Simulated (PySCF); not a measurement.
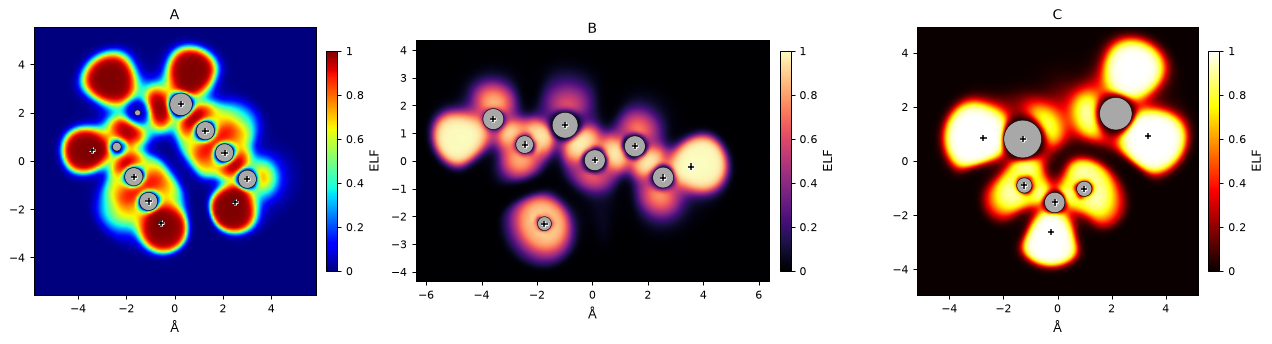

The electron localisation function of 3 systems, each on a plane through atoms (crosses mark nuclei in the plane; grey discs cover the cores).

These are results of PySCF 2.14.0, PBE0/pcSseg-1, SCF density, gas phase, non-relativistic, not measurements.

System 1: C₇H₁₁BSi, the plane of atoms C8, C9 and H19. Geometry: GFN2-xTB.

```xyz
20

C    -0.8798    1.9018   -0.7146
C    -1.2517    1.2309    0.2056
C    -1.6836    0.3908    1.2939
C    -2.4337   -0.8288    0.7557
Si   -0.1591   -0.1303    2.3704
B     1.0586   -1.2667    1.3312
C     1.6850   -0.7228    0.0978
C     2.1606   -0.2598   -0.9165
C     2.7279    0.2910   -2.1223
H    -0.5722    2.5067   -1.5142
H    -2.3670    0.9764    1.9182
H    -3.3168   -0.5245    0.1933
H    -1.7941   -1.4084    0.0911
H    -2.7524   -1.4695    1.5762
H    -0.7771   -0.7499    3.5648
H     0.4068    1.1434    2.8577
H     1.3001   -2.3777    1.6297
H     2.8328   -0.4825   -2.8836
H     2.0956    1.0915   -2.5059
H     3.7149    0.6991   -1.9026
```

System 2: C₂H₁₀O₂Si₄, the plane of atoms O3, C2 and H9. Geometry: GFN2-xTB.

```xyz
18

O     1.3062   -1.2312    0.9116
C     2.2340   -0.4885    0.7136
O     2.2553    0.4810   -0.1328
Si    0.8783    0.8736   -1.0788
C    -0.3155    1.7474    0.1315
Si   -1.2546    0.5748    1.3404
Si   -1.6204   -1.3845    0.1351
Si   -0.1535   -1.1227   -1.6698
H     3.1888   -0.5869    1.2625
H     1.6095    1.8503   -1.8901
H     0.2230    2.4998    0.7085
H    -1.0519    2.2955   -0.4572
H    -0.4389    0.4378    2.5531
H    -2.4513    1.3179    1.7740
H    -3.0210   -1.4955   -0.3239
H    -1.4281   -2.6133    0.9104
H    -0.7969   -0.9590   -2.9884
H     0.8280   -2.1901   -1.9113
```

System 3: C₆H₁₅BFN (SMILES CC[C@H]([BH2-][NH2+]C)/C=C\F), the plane of atoms C2, C3 and B4. Geometry: GFN2-xTB.

```xyz
24

C    -3.0719   -0.0460   -0.9044
C    -1.7800   -0.8492   -0.7885
C    -0.6073   -0.0108   -0.2751
B     0.8048   -0.8769   -0.3105
N     1.9605    0.2040    0.0775
C     3.3272   -0.3071    0.0667
C    -0.8673    0.4689    1.1040
C    -0.4331    1.6006    1.6358
F     0.2983    2.5050    0.9076
H    -3.3727    0.3409    0.0674
H    -3.8780   -0.6658   -1.2931
H    -2.9358    0.7989   -1.5772
H    -1.9338   -1.6978   -0.1189
H    -1.5170   -1.2514   -1.7680
H    -0.4995    0.8590   -0.9340
H     0.8476   -1.7334    0.5152
H     1.0503   -1.2592   -1.4098
H     1.7190    0.5553    1.0022
H     1.8638    0.9820   -0.5712
H     3.4005   -1.1390    0.7641
H     3.5599   -0.6802   -0.9285
H     4.0515    0.4615    0.3432
H    -1.4172   -0.1918    1.7586
H    -0.5817    1.9523    2.6444
```

**Which map belongs to which system?**

Panel A is system 1, C₇H₁₁BSi: the plane holds C, B and H. C–C (1.20 Å): the ELF peaks at about 0.85 between the atoms (a short, multiple covalent bond). Panel B is system 3, C₆H₁₅BFN: the plane holds C, B, N, F and H. C–N (1.46 Å): the ELF peaks at about 0.95 between the atoms, as expected for localised, covalent bonding. Panel C is system 2, C₂H₁₀O₂Si₄: the plane holds O, C, Si and H. C–O (1.20 Å): the ELF peaks at about 0.85 between the atoms: a multiple bond.

Run times: 3 timed runs behind this (PBE0/pcSseg-1 NMR shielding; inputs of 18 to 24 atoms) needed 56 to 71 s of wall time each, on one thread of Arm Neoverse V1. The hosts were shared with other jobs, which can slow a run.
